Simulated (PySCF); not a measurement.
# C₅H₁₁AlS: NMR shielding calculation

System: C₅H₁₁AlS, SMILES [AlH3-][S@@+]1C[C@H]2C[C@H]2C1.
Method: GIAO PBE0/pcSseg-1 NMR shielding, non-relativistic, gas phase (PySCF 2.14.0).

The geometry comes from this level: GFN2-xTB. Figures and captions count atoms from 1; the log counts them from 0 in places.

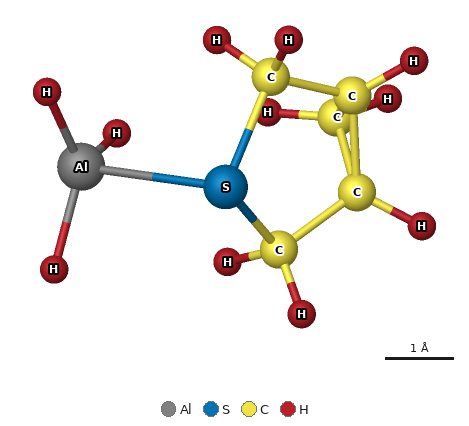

*The structure as given in the input (ball-and-stick view, seen at a tilt). Sticks mark near contacts.*

Bond lengths as drawn: Al–H 1.57 Å, Al–S 2.44 Å, C–C 1.50 to 1.51 Å, C–H 1.08 to 1.10 Å and C–S 1.83 Å.

## Key numbers

```csv
quantity,value
outcome,converged
total energy,−837.181130 hartree
HOMO,−7.52 eV
LUMO,−0.08 eV
dipole moment,4.72 D
"isotropic shielding, Al",409.4 ppm
"isotropic shielding, S",459.2 ppm
"isotropic shielding, C",137.5 to 164.0 ppm
"isotropic shielding, H",27.5 to 30.8 ppm
hardware,"1 CPU thread, shared host"
wall time,55 s
peak memory,0.85 GiB
```

## Input file
```
{"job": {"kind": "nmr", "xc": "PBE0", "basis": "pcSseg-1"}, "charge": 0, "multiplicity": 1}
Al     2.522588    -1.044349    -0.070074
S      1.079996     0.923700    -0.159379
C     -0.070194     0.201572    -1.387458
C     -1.411993     0.067642    -0.710227
C     -1.651425    -1.132691     0.154491
C     -1.330018     0.187608     0.786411
C      0.076162     0.415767     1.284089
H      3.110775    -0.808238    -1.504958
H      3.246043    -0.576216     1.241020
H      1.433040    -2.170454     0.079180
H      0.336232    -0.761435    -1.716958
H     -0.102262     0.886695    -2.232050
H     -2.247290     0.509382    -1.235788
H     -0.888015    -1.896110     0.172352
H     -2.657550    -1.513809     0.241133
H     -2.107669     0.715392     1.321234
H      0.523917    -0.487145     1.715018
H      0.128903     1.224247     2.010304
```

The first line tells a small driver script what to run in PySCF; the rest is the geometry in Å.

Command:
```bash
OMP_NUM_THREADS=1 python <driver script> task.json out
```

## Log
```
coarse grid: 15504 points
cycle   1  E = -837.1105414374  dE =  8.393e-01  |g| = 2.824e-01  |ddm| = 3.812e+00
cycle   2  E = -837.1182138277  dE = -7.672e-03  |g| = 2.599e-01  |ddm| = 5.579e-01
cycle   3  E = -837.1347650069  dE = -1.655e-02  |g| = 5.547e-02  |ddm| = 2.897e-01
cycle   4  E = -837.1355467837  dE = -7.818e-04  |g| = 1.132e-02  |ddm| = 7.897e-02
cycle   5  E = -837.1355741835  dE = -2.740e-05  |g| = 5.998e-03  |ddm| = 2.050e-02
cycle   6  E = -837.1355827334  dE = -8.550e-06  |g| = 8.680e-04  |ddm| = 5.698e-03
final grid: 138768 points
cycle   7  E = -837.1811104384  dE = -5.267e-05  |g| = 8.723e-03  |ddm| = 4.460e-02
cycle   8  E = -837.1810962014  dE =  1.424e-05  |g| = 1.150e-02  |ddm| = 1.849e-02
cycle   9  E = -837.1811297318  dE = -3.353e-05  |g| = 7.172e-04  |ddm| = 1.150e-02
cycle  10  E = -837.1811298508  dE = -1.190e-07  |g| = 2.276e-04  |ddm| = 1.135e-03
cycle  11  E = -837.1811298620  dE = -1.117e-08  |g| = 7.613e-05  |ddm| = 2.626e-04
cycle  12  E = -837.1811298634  dE = -1.463e-09  |g| = 8.857e-06  |ddm| = 9.972e-05
cycle  13  E = -837.1811298634  dE = -2.183e-11  |g| = 2.455e-06  |ddm| = 2.022e-05
```

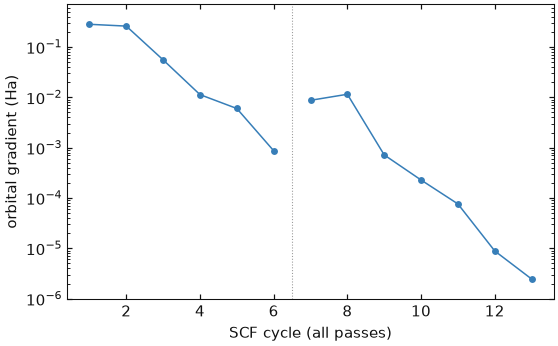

*Convergence of the self-consistent field: orbital gradient against the SCF cycle. The dotted line marks the change from a coarse to the final integration grid.*

The first 6 cycles use a coarse grid, the final grid takes over at cycle 7, and the field converges after 13 cycles in all.

```
converged SCF energy = -837.1811298634

GIAO shielding tensors (ppm)
atom      isotropic    diamagn.    paramagn.     s11        s22        s33       span
  0 Al     409.382     794.069    -384.687    388.863    402.684    436.599     47.736
  1 S      459.171    1057.044    -597.872     -6.651    622.308    761.857    768.508
  2 C      137.546     250.410    -112.864     95.676    149.022    167.939     72.263
  3 C      155.532     252.786     -97.254     93.964    159.403    213.230    119.265
  4 C      163.984     252.951     -88.967    136.090    161.965    193.896     57.806
  5 C      155.494     252.500     -97.006     93.953    159.327    213.202    119.249
  6 C      137.507     250.308    -112.801     95.611    148.921    167.987     72.376
  7 H       27.470      28.830      -1.360     23.654     25.868     32.888      9.234
  8 H       27.474      28.831      -1.357     23.658     25.886     32.879      9.221
  9 H       27.838      29.506      -1.668     23.365     29.770     30.381      7.016
 10 H       28.316      30.324      -2.008     23.561     27.350     34.037     10.476
 11 H       28.285      30.699      -2.414     23.226     26.233     35.395     12.168
 12 H       29.739      31.420      -1.681     22.600     26.502     40.115     17.515
 13 H       30.089      30.633      -0.545     23.413     30.009     36.843     13.430
 14 H       30.767      30.303       0.464     24.905     25.568     41.830     16.925
 15 H       29.734      31.394      -1.660     22.600     26.497     40.104     17.505
 16 H       28.300      30.366      -2.066     23.548     27.349     34.004     10.456
 17 H       28.280      30.704      -2.424     23.234     26.226     35.380     12.146
```

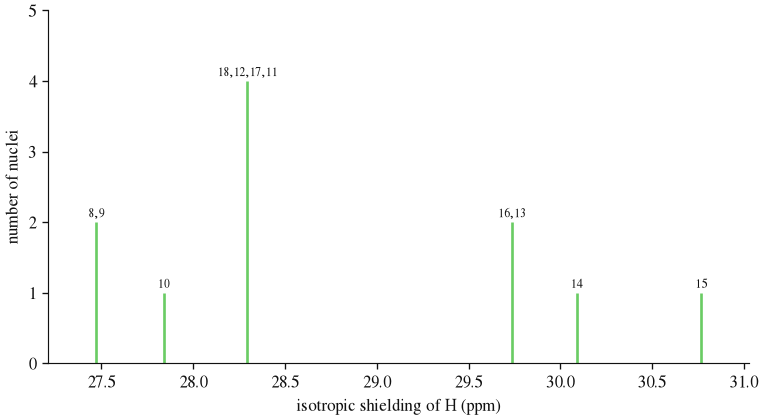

*Isotropic shieldings of the hydrogen nuclei in this fixed geometry, labelled by atom number; shielding grows to the right, so chemical shift grows to the left.*

The least shielded is H8 (27.5 ppm), the most shielded H15 (30.8 ppm).

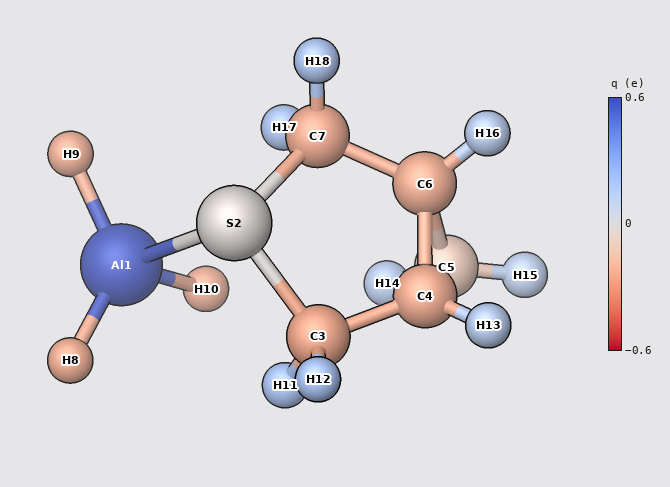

*Mulliken charges, as the colour of each atom (ball-and-stick view, seen at a tilt; atoms are numbered from 1 in the order of the input).*

By element: Al +0.57, S −0.02, C −0.25 to −0.12 and H −0.27 to +0.21 e.

Hardware: one thread of Arm Neoverse N1. The machine was shared with other jobs.
